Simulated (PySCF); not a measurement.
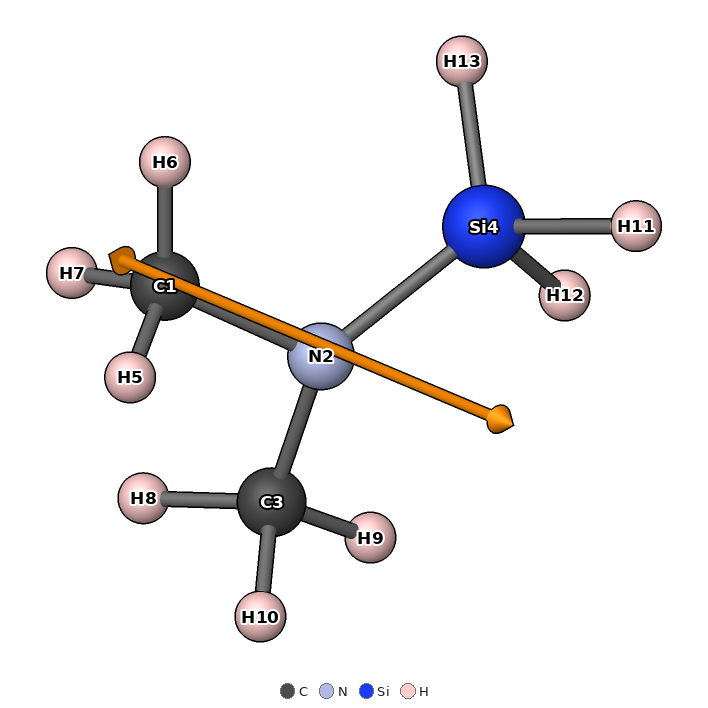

The double arrow shows the direction of the transition dipole to excited singlet state 2 (its length means nothing). Geometry: a frame of a GFN2-xTB molecular-dynamics simulation, not a minimum. Level of theory: TDDFT PBE0/def2-SVPD, vertical, gas phase, core orbitals frozen in the response (PySCF 2.14.0).

> Where does the transition lie, and how strong is it?

6.10 eV (203 nm), oscillator strength 0.042, mainly HOMO → LUMO+1 (weight 0.96); transition dipole 1.35 D.

The TDDFT PBE0/def2-SVPD run behind this (13 atoms in its input) took 28 s on one thread (processor not recorded).
